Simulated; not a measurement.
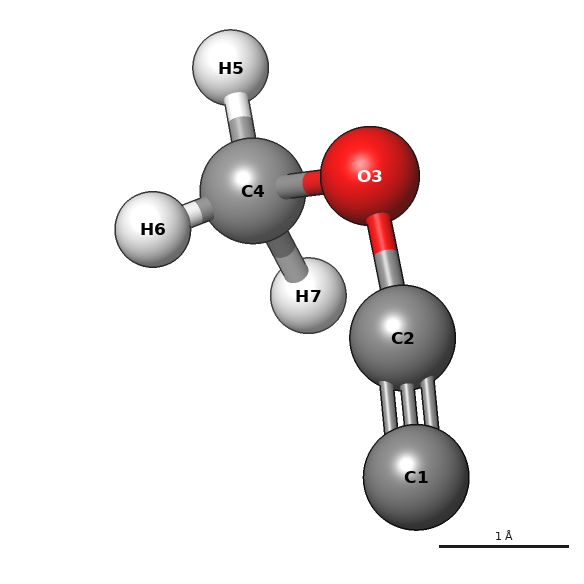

Simulated data, not a measurement (program: the program).

The atoms are numbered. Charge −1, singlet. Geometry: atoms displaced at random (about 0.09 Å) from a stationary point of PBE0-D4.

**Describe the coordination of atom 3.**

O3 has 2 neighbours (C2 at 1.43, C4 at 1.46 Å); the arrangement is bent.

**How are the neighbours of atom 4 arranged?**

C4 has 4 neighbours (O3 at 1.46, H5 at 1.12, H6 at 0.90, H7 at 1.32 Å); the arrangement is tetrahedral.

**Describe the coordination of atom 2.**

C2 has 2 neighbours (C1 at 1.19, O3 at 1.43 Å); the arrangement is linear.

Time and hardware: the PBE-D4/def2-TZVPPD run behind this (7 atoms in its input) needed 4.6 s (wall time) on 2 threads of Arm Neoverse N1. The host was shared with other jobs. The program was a development build.
